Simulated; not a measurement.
**CoSi3Ni2: a closer look at a trial structure**

Aim: for this structure of CoSi3Ni2, see how the gap depends on the functional.

Program: an electronic-structure code. Level of theory: DFT PBE, scalar-relativistic, plane waves, PAW, unless a step names another level. These are calculated values, not measurements.

1 further run of the same task is left out (it didn't finish).

## (1) The structure to begin with

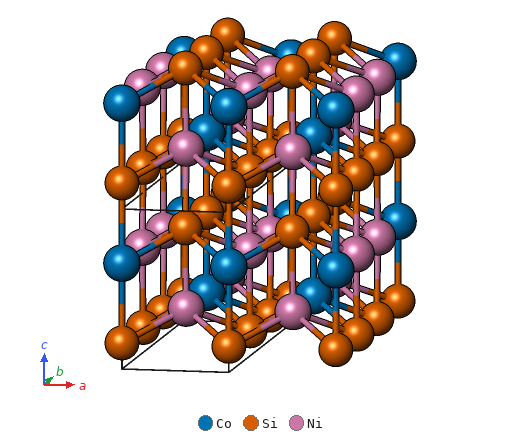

The starting structure, seen slightly off an axis (cobalt blue, silicon orange, nickel pink). 2×1×2 cells are drawn. Atoms on the faces are drawn again on the opposite ones.

Structure file:

```cif
data_structure
_symmetry_space_group_name_H-M 'P 1'
_symmetry_Int_Tables_number 1
_cell_length_a 3.1844
_cell_length_b 9.2115
_cell_length_c 4.7287
_cell_angle_alpha 90.000
_cell_angle_beta 90.000
_cell_angle_gamma 90.000
_cell_volume 138.71
loop_
_atom_site_label
_atom_site_type_symbol
_atom_site_fract_x
_atom_site_fract_y
_atom_site_fract_z
_atom_site_occupancy
Co1 Co 0.50000 0.50000 0.33840 1
Co2 Co 0.00000 0.00000 0.66160 1
Si1 Si 0.50000 0.83967 0.84352 1
Si2 Si 0.50000 0.16033 0.84352 1
Si3 Si 0.50000 0.50000 0.83706 1
Si4 Si 0.00000 0.66033 0.15648 1
Si5 Si 0.00000 0.00000 0.16294 1
Si6 Si 0.00000 0.33967 0.15648 1
Ni1 Ni 0.50000 0.82776 0.33823 1
Ni2 Ni 0.50000 0.17224 0.33823 1
Ni3 Ni 0.00000 0.67224 0.66177 1
Ni4 Ni 0.00000 0.32776 0.66177 1
```

The cell was relaxed beforehand at this level, from a generated guess; it is a trial structure. At a tolerance of 0.05 Å it has space group Pmmn (No. 59); it has 11.56 Å³/atom, an uncorrected energy of -0.48 eV/atom over the elements and, on its mesh, gap none (metal).

## (2) Level of theory: r2SCAN

The input, input.yaml:

```yaml
crystal:
  lattice:
    - [3.1844281985, 0.0, 0.0]
    - [0.0, 9.2114621895, 0.0]
    - [0.0, 0.0, 4.7286843596]
  atoms:
    - { symbol: Co, position: [0.5, 0.5, 0.3384036375] }
    - { symbol: Co, position: [0.0, 0.0, 0.6615963625] }
    - { symbol: Si, position: [0.5, 0.8396747685, 0.843521669] }
    - { symbol: Si, position: [0.5, 0.1603252315, 0.843521669] }
    - { symbol: Si, position: [0.5, 0.5, 0.837060259] }
    - { symbol: Si, position: [0.0, 0.6603252315, 0.156478331] }
    - { symbol: Si, position: [0.0, 0.0, 0.162939741] }
    - { symbol: Si, position: [0.0, 0.3396747685, 0.156478331] }
    - { symbol: Ni, position: [0.5, 0.8277617007, 0.3382329002] }
    - { symbol: Ni, position: [0.5, 0.1722382993, 0.3382329002] }
    - { symbol: Ni, position: [0.0, 0.6722382993, 0.6617670998] }
    - { symbol: Ni, position: [0.0, 0.3277617007, 0.6617670998] }
basis:
  ecutwfc: 500
kpoints:
  mp_grid: { grid: [12, 4, 8] }
  band_path:
    path:
      - [[0.0, 0.0, 0.0], [0.5, 0.0, 0.0], [0.5, 0.5, 0.0], [0.0, 0.5, 0.0], [0.0, 0.0, 0.0], [0.0, 0.0, 0.5], [0.5, 0.0, 0.5], [0.5, 0.5, 0.5], [0.0, 0.5, 0.5], [0.0, 0.0, 0.5]]
      - [[0.5, 0.0, 0.0], [0.5, 0.0, 0.5]]
      - [[0.0, 0.5, 0.0], [0.0, 0.5, 0.5]]
      - [[0.5, 0.5, 0.0], [0.5, 0.5, 0.5]]
    npoints: 10
hamiltonian:
  xc: r2scan
scf:
  occupations: { method: gaussian, width: 0.1 }
  n_extra_bands: 30
output:
  forces: true
  stress: true
  eigenvalues: true
  populations: true
  dos: { projected: true, de: 0.02, nscf_kmesh: { grid: [15, 5, 10] } }
  bader: false
  write_density: true
  write_potential: true
  elf: true
  volumetric_format: npy
```

Command:

```bash
$ dft run input.yaml --threads 4 --pin off --max-ram 8192MiB --backend cpu --events-out ev --progress --plain --runs-dir out
```

Output:

```text
Warning: RAYON_NUM_THREADS=4 ignored (pool sized by the plan → 4); use --threads N
scf.n_extra_bands = 30 over 65 filled bands (N_el = 130.0): the run solves 95 bands
Engine: dft, x86_64-unknown-linux-gnu
Pseudopotentials: kind: paw
Pseudopotential: Co, paw, valence charge 17, recommended cutoff 500 eV (meta_gga), Co.paw
Pseudopotential: Si, paw, valence charge 4, recommended cutoff 500 eV (meta_gga), Si.paw
Pseudopotential: Ni, paw, valence charge 18, recommended cutoff 500 eV (meta_gga), Ni.paw
Functional definition: r2SCAN
  parameter k0 = 0.174
  parameter k1 = 0.065
  parameter a1 = 4.9479
  exchange = r2scan_x(k0 = k0, k1 = k1, a1 = a1)
  correlation = r2scan_c
Crystal: 12 atoms, lattice volume = 138.708 Å³
Basis set: ecut = 500 eV, 3551 PW (Γ), exchange–correlation on 96×288×144 points (64 copies of the dense FFT grid, shifted against one another)
Bands: 95, of which v1, the nominal top of the filled ones, is band 65 counted from 1 (64 counted from 0)
Symmetry: 8 space group operations
Space group: Pmmn (ITA 59), of the structure as read, at distance tolerance 5.2e-5 Å
k-points: 105 of 384
Non-local potential: Co, projectors of the file, l = 0: 3, l = 1: 2, l = 2: 3, l = 3: 1
Non-local potential: Si, projectors of the file, l = 0: 2, l = 1: 2, l = 2: 2
Non-local potential: Ni, projectors of the file, l = 0: 3, l = 1: 2, l = 2: 3, l = 3: 1
PAW form: soft (Blöchl's): semilocal exchange-correlation on the pseudo side does not see the compensation charge
PAW frozen core: Co, regenerated for the run's functional (the file was generated under x = pbe(κ = 0.804, μ = 0.2195149727645171), c = pbe(β = 0.06672455060314922))
PAW frozen core: Si, regenerated for the run's functional (the file was generated under x = pbe(κ = 0.804, μ = 0.2195149727645171), c = pbe(β = 0.06672455060314922))
PAW frozen core: Ni, regenerated for the run's functional (the file was generated under x = pbe(κ = 0.804, μ = 0.2195149727645171), c = pbe(β = 0.06672455060314922))
PAW one-centre angular grid: Co, 590 points (default); XC on 160 Gauss nodes
PAW one-centre angular grid: Si, 302 points (default); XC on 160 Gauss nodes
PAW one-centre angular grid: Ni, 590 points (default); XC on 160 Gauss nodes
Initial density: superposition of atomic densities (neutral atoms: chi_scale 0, normalization atom), corrected by the library's trained network
Initial wavefunctions: pseudopotential atomic-orbital guess
Functional: x = r2scan, c = r2scan; τ floored in thin density (d = 2e-4 eV/Å³)
SCF iter   1: F=—  HF=-37483.109115 eV  |F-HF|=—  |Δ(HF+E_count)|=         —  Δρ=3.45e-2  dr2=1.45e0  dr2_τ=3.26e-1  ethr=1.77e-3  ⟨swp⟩=5.0  Hψ=39093  notcnv=0  defer=1287
preconditioner: auto → Kerker (q_TF=auto, 2.699 Å⁻¹)  [metal: Δε(μ)=0.025 eV  Ē_g=10.888 eV  σ=0.100 eV  W_gap=0.14  n_scr=44 (ndim 8)  ℏωp=28.6 eV  f_vac=0.000  D(μ)=2.09/eV (n_scr^D=10)]
SCF iter   2: F=—  HF=-37483.481829 eV  |F-HF|=—  |Δ(HF+E_count)|=   3.73e-1  Δρ=2.85e-2  dr2=5.87e-1  dr2_τ=7.02e-3  ethr=1.12e-3  ⟨swp⟩=2.9  Hψ=15585  notcnv=0  defer=2444
SCF iter   3: F=—  HF=-37483.377939 eV  |F-HF|=—  |Δ(HF+E_count)|=   1.04e-1  Δρ=9.09e-3  dr2=1.18e-1  dr2_τ=6.82e-4  ethr=4.51e-4  ⟨swp⟩=2.1  Hψ=11629  notcnv=0  defer=2444
SCF iter   4: F=—  HF=-37483.376616 eV  |F-HF|=—  |Δ(HF+E_count)|=   1.32e-3  Δρ=1.38e-2  dr2=2.17e-1  dr2_τ=9.83e-4  ethr=9.11e-5  ⟨swp⟩=2.2  Hψ=13963  notcnv=0  defer=2444
SCF iter   5: F=—  HF=-37483.362135 eV  |F-HF|=—  |Δ(HF+E_count)|=   1.45e-2  Δρ=2.30e-3  dr2=4.04e-3  dr2_τ=6.32e-5  ethr=9.11e-5  ⟨swp⟩=2.0  Hψ=9846  notcnv=0  defer=2444
SCF iter   6: F=—  HF=-37483.363612 eV  |F-HF|=—  |Δ(HF+E_count)|=   1.48e-3  Δρ=1.72e-3  dr2=2.52e-3  dr2_τ=1.16e-4  ethr=3.10e-6  ⟨swp⟩=2.0  Hψ=13202  notcnv=0  defer=2444
SCF iter   7: F=—  HF=-37483.363614 eV  |F-HF|=—  |Δ(HF+E_count)|=   1.63e-6  Δρ=6.89e-4  dr2=4.39e-4  dr2_τ=4.08e-6  ethr=1.94e-6  ⟨swp⟩=2.0  Hψ=11833  notcnv=0  defer=2444
SCF iter   8: F=—  HF=-37483.363673 eV  |F-HF|=—  |Δ(HF+E_count)|=   5.91e-5  Δρ=3.97e-4  dr2=1.48e-4  dr2_τ=2.77e-6  ethr=3.38e-7  ⟨swp⟩=1.3  Hψ=7588  notcnv=0  defer=2444
SCF iter   9: F=—  HF=-37483.363677 eV  |F-HF|=—  |Δ(HF+E_count)|=   4.15e-6  Δρ=5.39e-5  dr2=4.49e-6  dr2_τ=1.18e-7  ethr=1.14e-7  ⟨swp⟩=2.2  Hψ=11584  notcnv=0  defer=2444
SCF iter  10: F=—  HF=-37483.363679 eV  |F-HF|=—  |Δ(HF+E_count)|=   1.69e-6  Δρ=5.32e-5  dr2=3.32e-6  dr2_τ=3.09e-8  ethr=3.45e-9  ⟨swp⟩=2.0  Hψ=13674  notcnv=0  defer=2444
SCF iter  11: F=—  HF=-37483.363679 eV  |F-HF|=—  |Δ(HF+E_count)|=   1.58e-8  Δρ=2.31e-5  dr2=6.04e-7  dr2_τ=4.63e-9  ethr=2.55e-9  ⟨swp⟩=2.0  Hψ=10655  notcnv=0  defer=2444
SCF iter  12: F=—  HF=-37483.363679 eV  |F-HF|=—  |Δ(HF+E_count)|=   6.66e-9  Δρ=1.63e-5  dr2=2.90e-7  dr2_τ=4.84e-9  ethr=4.65e-10  ⟨swp⟩=2.1  Hψ=11804  notcnv=0  defer=2444
SCF iter  13: F=-37483.363678 eV  HF=-37483.363679 eV  |F-HF|=4.77e-8  |Δ(HF+E_count)|=   1.51e-8  Δρ=7.66e-6  dr2=5.49e-8  dr2_τ=9.21e-10  ethr=7.69e-11  ⟨swp⟩=14.8  Hψ=84948  notcnv=0
SCF 1 converged in 13 iterations: F = -37483.363678 eV  dr2 = 5.49e-8
NSCF: frozen V_eff on 124 k-points
NSCF: frozen V_eff on 144 k-points
SCF converged after 13 iterations
Free energy (F): -37483.363678 eV
Harris-Foulkes:  -37483.363679 eV  (|F-HF|=4.77e-8)
Internal energy: -37483.352151 eV  (E = F + TS)
E sigma→0 (E₀):  -37483.357915 eV
Entropy (-TS):   -0.011527 eV (-0.961 meV/atom)
Fermi energy:    15.265801 eV
--- Per-component energies (eV) ---
  E_band       = -1882.186900
  E_kinetic    = 2317.704021
  E_local      = -25267.754609  (includes V_loc(G=0)·N_el)
  E_nonlocal   = 3623.513342
  E_hartree    = 10954.971748
  E_xc         = -952.443676
  E_vxc        = -1249.552931  (∫ρ·V_xc dr)
  E_paw        = -12752.168292  (= ΣΔE_a)
  E_vpaw       = -3295.059020  (= ΣTr[D̂ρ^β])
  E_aug_tail   = 0.001096  (compensation charges beyond the density's cutoff)
  E_vtau       = 79.065003  (kinetic-family band-sum trace: ∫τ·v_τ [+ j·A + Jᵃ·Aᵃ] dr)
  E_ewald      = -15404.926496
  E_core_change = -2.249285  (= ΣΔE_core)
  E_smearing   = -0.011527  (= −TS)
  E_closure    = -0.000000  (closes the sum)
  Σ components = -37483.363678   (vs F -37483.363678, Δ=0.00e0)
--- Forces (eV/Å), atoms counted from 1 ---
  atom   1  Co     0.00000000     0.00000000    -0.06242827
  atom   2  Co     0.00000000     0.00000000     0.06242827
  atom   3  Si     0.00000000     0.04027290    -0.02304226
  atom   4  Si     0.00000000    -0.04027290    -0.02304226
  atom   5  Si     0.00000000     0.00000000    -0.00492666
  atom   6  Si     0.00000000    -0.04027290     0.02304226
  atom   7  Si     0.00000000     0.00000000     0.00492666
  atom   8  Si     0.00000000     0.04027290     0.02304226
  atom   9  Ni     0.00000000    -0.00901719    -0.03536265
  atom  10  Ni     0.00000000     0.00901719    -0.03536265
  atom  11  Ni     0.00000000     0.00901719     0.03536265
  atom  12  Ni     0.00000000    -0.00901719     0.03536265
  max |Σ_I F_I| component: 2.78e-17 eV/Å
--- Stress (GPa, compression-positive) ---
       -5.637056       0.000000       0.000000
        0.000000      -5.631260       0.000000
        0.000000       0.000000      -6.780989
  P = ⅓ Tr σ = -6.0164 GPa (-60.164 kbar)
--- Band table (eV; the first three rows and the last of 105) ---
  k-point 0: bands = ["-91.8782", "-91.8780", "-91.8728", "-91.8726", "-82.8442", "-82.8442", "-50.9064", "-50.9060", "-50.8879", "-50.8876", "-50.7842", "-50.7839", "-50.7640", "-50.7637", "-50.7531", "-50.7495", "-50.7383", "-50.7348", "-44.8212", "-44.8212", "-44.6569", "-44.6568", "-44.6552", "-44.6552", "1.1688", "2.8496", "3.0578", "7.2063", "7.4376", "7.4604", "8.9489", "9.4210", "9.5031", "10.2139", "10.2921", "11.5230", "12.0869", "12.1281", "12.1401", "12.1498", "12.1863", "12.3298", "12.3975", "12.4272", "12.4405", "12.7204", "12.8842", "12.9249", "12.9970", "13.0321", "13.0453", "13.2723", "13.2946", "13.3276", "13.5466", "13.5896", "13.6179", "13.6307", "13.9175", "13.9436", "13.9976", "14.1345", "14.1705", "14.4258", "14.8943", "15.3496", "16.2295", "17.8350", "18.1683", "18.4218", "18.5352", "18.7096", "18.8057", "19.8271", "20.8948", "21.2222", "21.3758", "21.8561", "22.0531", "22.2327", "22.6231", "24.1557", "24.9662", "25.0810", "25.1466", "25.2626", "25.4984", "25.8930", "26.0143", "26.4573", "26.6752", "26.7624", "26.8227", "26.8281", "26.8733"]
  k-point 1: bands = ["-91.8782", "-91.8780", "-91.8728", "-91.8726", "-82.8442", "-82.8442", "-50.9063", "-50.9060", "-50.8880", "-50.8877", "-50.7842", "-50.7839", "-50.7640", "-50.7637", "-50.7530", "-50.7495", "-50.7383", "-50.7348", "-44.8213", "-44.8213", "-44.6569", "-44.6568", "-44.6552", "-44.6552", "1.2542", "2.9263", "3.1387", "6.6606", "7.4185", "7.4396", "8.8528", "8.9359", "9.3191", "10.6974", "10.7057", "11.5405", "11.6297", "11.7248", "12.0950", "12.2204", "12.3468", "12.3649", "12.3901", "12.4471", "12.4626", "12.7177", "12.9709", "13.0150", "13.0468", "13.1013", "13.1232", "13.2683", "13.3234", "13.4540", "13.5442", "13.5781", "13.5996", "13.6083", "13.8654", "13.9565", "14.1340", "14.2334", "14.3509", "14.4824", "15.0933", "15.5906", "16.4511", "17.8593", "17.9146", "18.0174", "18.2296", "19.6775", "19.7302", "19.8133", "20.8726", "21.1635", "21.3376", "21.3452", "22.0559", "22.1570", "22.2305", "23.6297", "24.3498", "24.4200", "25.1048", "25.1804", "25.5061", "25.8815", "25.9837", "26.1718", "26.4124", "26.8164", "27.4272", "27.4702", "27.7488"]
  k-point 2: bands = ["-91.8781", "-91.8780", "-91.8728", "-91.8726", "-82.8442", "-82.8442", "-50.9063", "-50.9059", "-50.8882", "-50.8879", "-50.7841", "-50.7839", "-50.7640", "-50.7637", "-50.7530", "-50.7494", "-50.7384", "-50.7348", "-44.8214", "-44.8214", "-44.6569", "-44.6568", "-44.6552", "-44.6552", "1.4908", "3.1358", "3.3619", "5.7278", "7.1592", "7.1759", "8.3986", "8.4033", "9.7976", "10.9227", "11.1197", "11.2307", "11.2505", "11.6570", "11.9805", "12.0591", "12.2595", "12.3320", "12.4245", "12.4440", "12.6308", "12.6887", "12.9932", "13.0980", "13.1000", "13.1555", "13.1621", "13.2308", "13.3761", "13.4366", "13.5664", "13.6061", "13.7087", "13.7258", "13.9198", "13.9911", "14.1362", "14.4858", "14.6713", "15.2819", "15.3969", "16.1975", "17.0222", "17.9956", "18.0997", "18.1392", "18.4060", "19.6128", "20.3256", "20.7799", "20.8424", "20.8880", "21.1879", "21.2603", "21.3691", "21.9489", "22.1583", "22.5049", "23.3917", "23.5594", "24.5112", "24.5154", "25.1809", "25.3277", "25.7718", "26.5900", "26.9225", "27.3824", "27.6836", "27.7262", "28.0437"]
  k-point 104: bands = ["-91.8751", "-91.8751", "-91.8750", "-91.8750", "-82.8436", "-82.8436", "-50.8973", "-50.8973", "-50.8971", "-50.8971", "-50.7828", "-50.7828", "-50.7827", "-50.7827", "-50.7424", "-50.7424", "-50.7392", "-50.7392", "-44.8205", "-44.8205", "-44.6674", "-44.6674", "-44.6557", "-44.6557", "5.6956", "5.6956", "5.8554", "5.8554", "8.1572", "8.1572", "8.6094", "8.6094", "8.7029", "8.7029", "8.7393", "8.7393", "10.7449", "10.7449", "11.7592", "11.7592", "11.9815", "11.9815", "12.0481", "12.0481", "12.1679", "12.1679", "12.1823", "12.1823", "12.9045", "12.9045", "13.0023", "13.0023", "13.2737", "13.2737", "13.7689", "13.7689", "13.8487", "13.8487", "14.1188", "14.1188", "14.3657", "14.3657", "14.4045", "14.4045", "14.7062", "14.7062", "15.7858", "15.7858", "17.1087", "17.1087", "18.0861", "18.0861", "18.4068", "18.4068", "20.8238", "20.8238", "21.0101", "21.0101", "23.0435", "23.0435", "23.2894", "23.2894", "23.9264", "23.9264", "23.9800", "23.9800", "24.2327", "24.2327", "25.5273", "25.5273", "26.7270", "26.7270", "26.9013", "26.9013", "27.1067"]
--- Löwdin populations: 12 sites ---
  site symbol       q [e]
     0     Co     16.6648
     1     Co     16.6648
     2     Si      4.1806
     3     Si      4.1806
     4     Si      4.1631
     5     Si      4.1806
     6     Si      4.1631
     7     Si      4.1806
     8     Ni     17.5221
     9     Ni     17.5221
    10     Ni     17.5221
    11     Ni     17.5221
  spilling = 0.011797 (of n_electrons = 130.000000)
```

Run time: 1.9 min. Hardware: 4 threads of Intel Xeon at 2.70GHz, shared host; peak memory 2.2 GiB.

Site by site:

```csv
atom,Löwdin electrons
Co1,16.66
Co2,16.66
Si3,4.18
Si4,4.18
Si5,4.16
Si6,4.18
Si7,4.16
Si8,4.18
Ni9,17.52
Ni10,17.52
Ni11,17.52
Ni12,17.52
```

The Löwdin counts miss 1.53 of the 130 electrons, which the atomic orbitals do not span, so they are no charges.

From bands.tsv, the levels nearest the Fermi level at the path's corners, in eV from the Fermi level:

```tsv
point	band 63	band 64	band 65	band 66	band 67	band 68	band 69	band 70
Γ	-1.09	-0.84	-0.37	0.08	0.96	2.57	2.90	3.16
X	-0.79	-0.79	-0.56	-0.56	1.32	1.32	1.68	1.68
S	-0.93	-0.93	-0.63	-0.63	2.17	2.17	2.25	2.25
Y	-1.05	-1.05	-0.14	-0.14	1.05	1.05	2.45	2.45
Γ	-1.09	-0.84	-0.37	0.08	0.96	2.57	2.90	3.16
Z	-0.61	0.11	2.41	2.67	3.01	3.20	3.32	3.50
U	-0.76	-0.76	-0.51	-0.51	0.89	0.89	0.97	0.97
R	-0.86	-0.86	-0.56	-0.56	0.52	0.52	1.84	1.84
T	0.57	0.57	1.94	1.94	2.62	2.62	3.67	3.67
Z	-0.61	0.11	2.41	2.67	3.01	3.20	3.32	3.50
X	-0.79	-0.79	-0.56	-0.56	1.32	1.32	1.68	1.68
U	-0.76	-0.76	-0.51	-0.51	0.89	0.89	0.97	0.97
Y	-1.05	-1.05	-0.14	-0.14	1.05	1.05	2.45	2.45
T	0.57	0.57	1.94	1.94	2.62	2.62	3.67	3.67
S	-0.93	-0.93	-0.63	-0.63	2.17	2.17	2.25	2.25
R	-0.86	-0.86	-0.56	-0.56	0.52	0.52	1.84	1.84
```

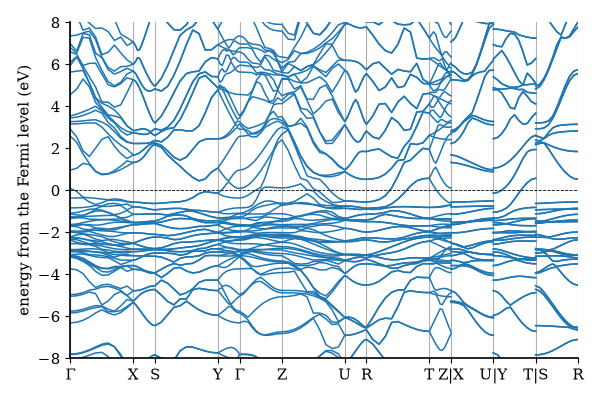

Bands along the path. Deeper bands lie below the window drawn.

States per cell in windows of 1 eV, from dos.tsv and pdos.tsv (zero at the Fermi level):

```
from  to  total  Co 3d  Si 3s  Si 3p  Ni 3d
  -8  -7   2.35   0.15   1.11   0.57   0.31
  -7  -6   2.66   0.16   0.23   1.59   0.35
  -6  -5   5.10   0.47   0.50   2.43   1.23
  -5  -4   4.59   0.52   0.29   1.83   1.60
  -4  -3  14.40   2.03   0.30   2.90   8.44
  -3  -2  17.69   3.61   0.18   2.26  11.08
  -2  -1  16.47   5.20   0.16   0.98   9.68
  -1   0   8.71   3.97   0.31   1.26   2.75
   0   1   2.50   0.72   0.19   0.83   0.57
   1   2   4.57   0.89   0.55   1.61   1.13
   2   3   4.84   0.65   0.67   1.90   0.78
   3   4   4.80   0.47   0.55   2.12   0.51
   4   5   4.28   0.26   0.48   1.99   0.31
   5   6   4.55   0.20   0.42   1.92   0.23
```

A further 58 or so states lie below the table's range.

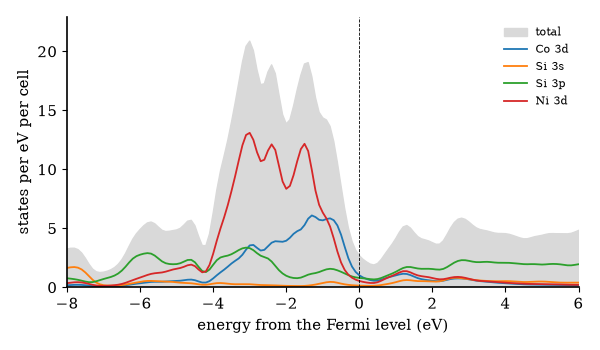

Total and projected density of states, smoothed over about 0.40 eV.

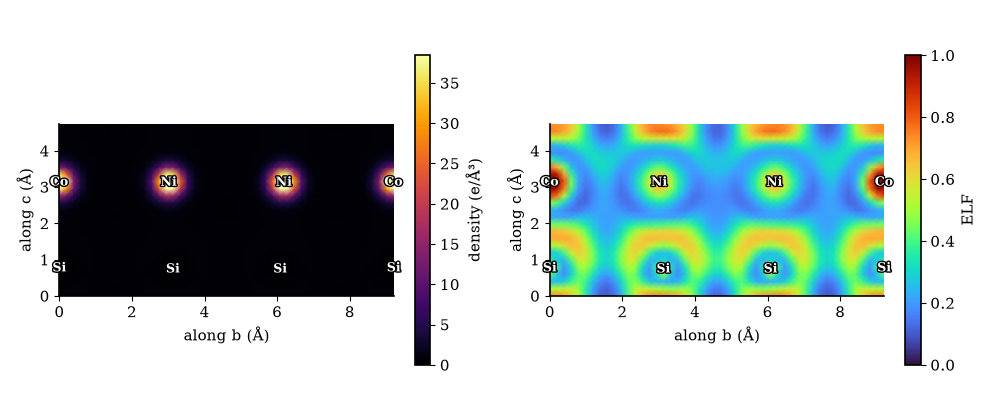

Density (left) and ELF (right) in a lattice plane of the grid's cell (edges 9.21 and 4.73 Å, at 0.000 of the third edge), which holds Co and Si and Ni. Only atoms in the plane are labelled; the density scale stops at 38.44 e/Å³. Both are smooth fields of the valence electrons: close to the nuclei they are not physical.

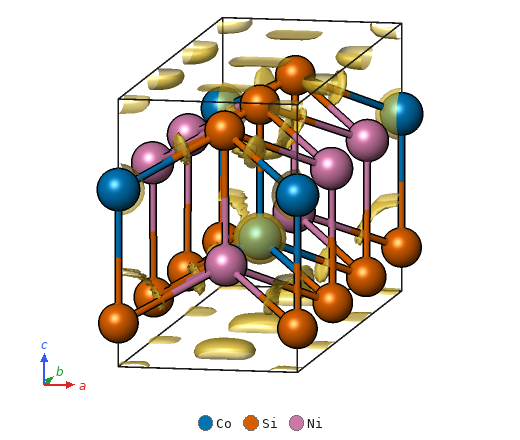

Surface of ELF = 0.69, drawn in one cell.

Maxima of ELF outside the ion cores: 0.78 on the Si–Ni line, 0.9 Å from Si; 0.75 on the Si–Co line, 1.0 Å from Si; 0.70 beside Si, off the lines to its neighbours, 0.9 Å from Si.

(Part 1 of 2 ends here.)
